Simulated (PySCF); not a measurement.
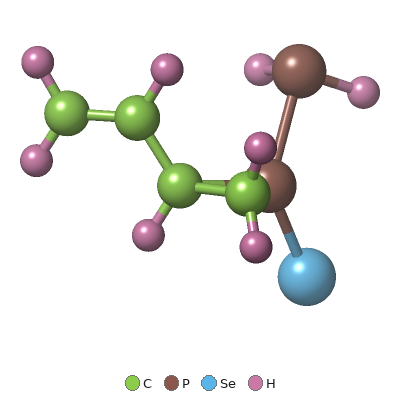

Structure of C₄H₈P₂Se, SMILES C=C[C@@H]1C[P@@]1(P)=[Se].

Vertical TDDFT excitations, PBE0/def2-SVPD with PySCF 2.14.0, at a GFN2-xTB geometry (no frequency check), gas phase.

**Where does it absorb, and how strongly?**

The lowest singlet lies at 3.34 eV (371 nm, f = 0.017); the brightest of the first 8 is S4 at 4.58 eV (271 nm), f = 0.064, mixed, the largest part being HOMO−1 → LUMO+1 (46 %). No singlet lies below 3.1 eV (beyond 400 nm), so at this level no vertical transition falls in the visible.


```
state  E (eV)  λ (nm)      f          main character
   S1    3.34     371  0.017      HOMO → LUMO (96 %)
   S2    3.72     333  0.035    HOMO−1 → LUMO (97 %)
   S3    4.45     279  0.041    HOMO → LUMO+1 (58 %)
   S4    4.58     271  0.064  HOMO−1 → LUMO+1 (46 %)
   S5    4.71     263  0.016    HOMO → LUMO+2 (91 %)
   S6    5.07     245  0.047  HOMO−1 → LUMO+2 (80 %)
   S7    5.32     233  0.024    HOMO → LUMO+3 (87 %)
   S8    5.36     231  0.008    HOMO → LUMO+4 (82 %)
```

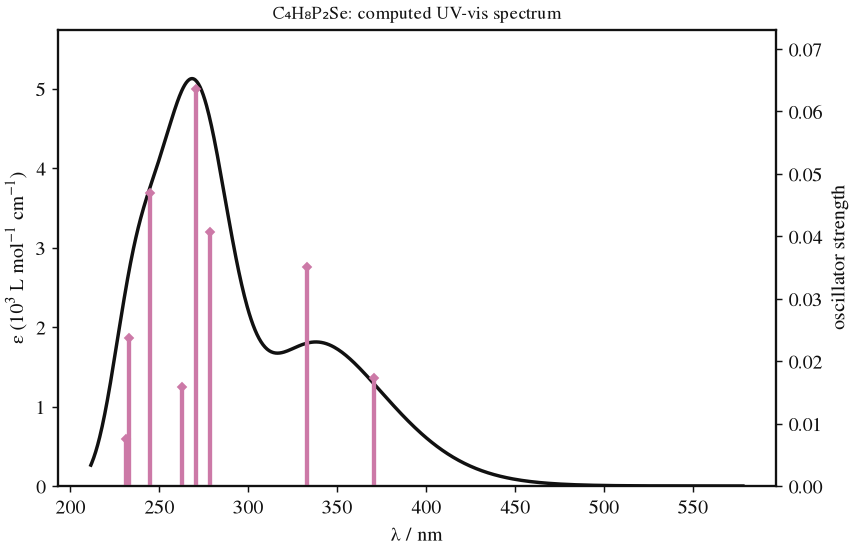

The lowest 8 singlet states are shown; each is broadened by a Gaussian of 1/e half-width 0.40 eV. Sticks give oscillator strengths (right axis).

Known limits of this run: the tight-binding geometry is rougher than a DFT one and adds to the error; spin-orbit coupling is left out, and with Se it can shift these levels and split any degenerate set; one conformer of a flexible molecule; core orbitals are frozen in the response.

Cost: the TDDFT PBE0/def2-SVPD run behind this (15 atoms in its input) took 51 s on one thread of Intel Xeon Platinum 8488C, with a peak memory of 0.94 GiB. The host was shared with other jobs, which can slow a run.
